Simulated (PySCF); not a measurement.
C$_{4}$H$_{12}$OSi$_{2}$ (SMILES [SiH3]O[SiH2]C1CCC1)

Input file:

```
{"job": {"kind": "uv", "xc": "PBE0", "basis": "def2-SVPD", "nstates": 6, "ntriplets": 2}, "charge": 0, "multiplicity": 1}
Si    -3.299790     0.163531     0.437479
O     -2.061312    -0.736286    -0.084662
Si    -0.618956    -1.246197    -0.618335
C      0.521568     0.240065    -0.913352
C      1.984488    -0.130130    -1.223962
C      2.375032     0.288303     0.198556
C      1.003098     0.952251     0.368603
H     -2.777366     1.155565     1.377126
H     -4.207347    -0.782446     1.081458
H     -3.894654     0.805316    -0.733711
H     -0.102622    -2.118926     0.436901
H     -0.878628    -1.964701    -1.866734
H      0.079741     0.919761    -1.646181
H      2.431786     0.505124    -1.987511
H      2.172774    -1.170775    -1.483418
H      3.239875     0.944210     0.285084
H      2.512084    -0.564023     0.861194
H      0.467365     0.712637     1.286074
H      1.043060     2.035972     0.263421
```

Run with:

```sh
OMP_NUM_THREADS=1 python probes_run.py task.json out
```

Geometry: GFN2-xTB.

Computed with PySCF, PBE0/def2-SVPD, SCF density, gas phase.

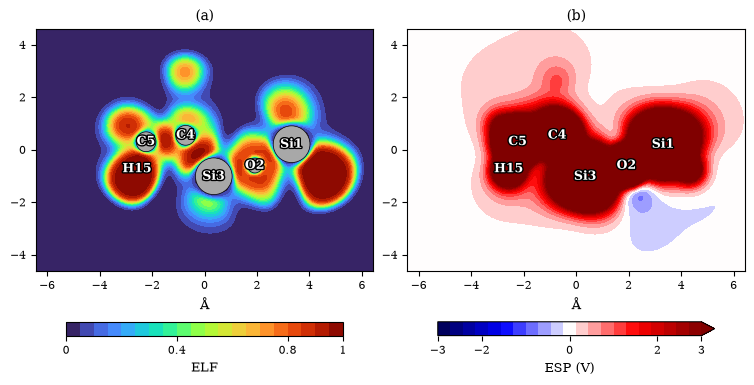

Figure 1. (a) electron localisation function; (b) molecular electrostatic potential on the plane of atoms Si1, O2 and Si3. Grey discs cover the atomic cores in the ELF map.

What do the fields say about this system?

Atoms in the plane: Si, O, C and H. C–C (1.54 Å): the ELF peaks at about 0.95 between the atoms, as expected for localised, covalent bonding. Si–O (1.62 Å): the ELF peaks at about 0.85 between the atoms; a polar covalent bond. C–Si (1.90 Å): the ELF peaks at about 0.95 between the atoms (a shared electron pair). C–H (1.09 Å): the ELF climbs to about 1 towards the hydrogen, as it does in any bond to H; a covalent bond by its length. The ELF also peaks beside O2, away from the bonds: lone-pair regions. In this plane, outside the dense part of the molecule, the potential is most negative (−0.8 V) near O2.

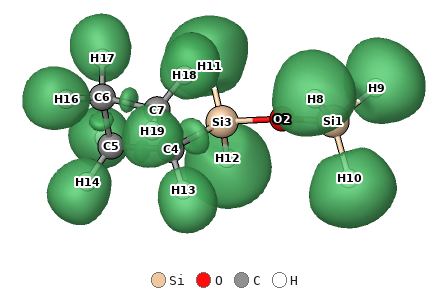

Figure 2. Isosurface of the electron localisation function at 0.9 (green), seen from one side. Only the valence region is drawn (cores and ρ < 0.01 e/Å³ removed).

Describe the localisation domains.

At this value the surface marks out four regions between bonded C–C atoms (shared pairs), one region between bonded C–Si atoms (shared pairs) and twelve regions around hydrogen nuclei. Along the contacts the grid gives the following. C–C (1.53 Å): the ELF peaks at about 0.95 between the atoms: a shared electron pair.

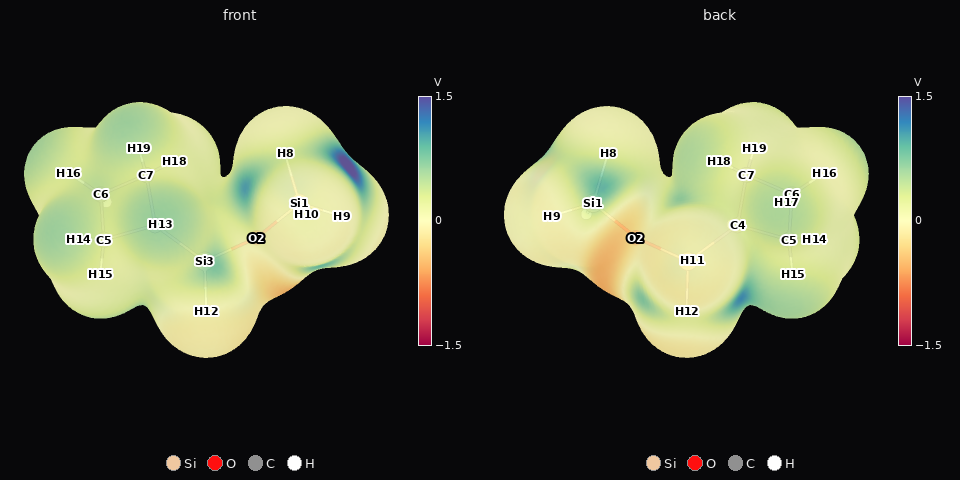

Figure 3. The electrostatic potential painted on the density surface at 0.002 e/bohr³, seen from the front and from behind; red is negative and blue positive.

Describe the electrostatic potential map.

The most negative region (about −0.5 V, or −12 kcal/mol for a unit charge) lies over O2, the most positive (about +1.4 V, or +32 kcal/mol for a unit charge) over Si1.

Cost: the TDDFT PBE0/def2-SVPD run behind this (19 atoms in its input) took 54 s on one thread of Arm Neoverse V1, with a peak memory of 0.97 GiB. The host was shared with other jobs.
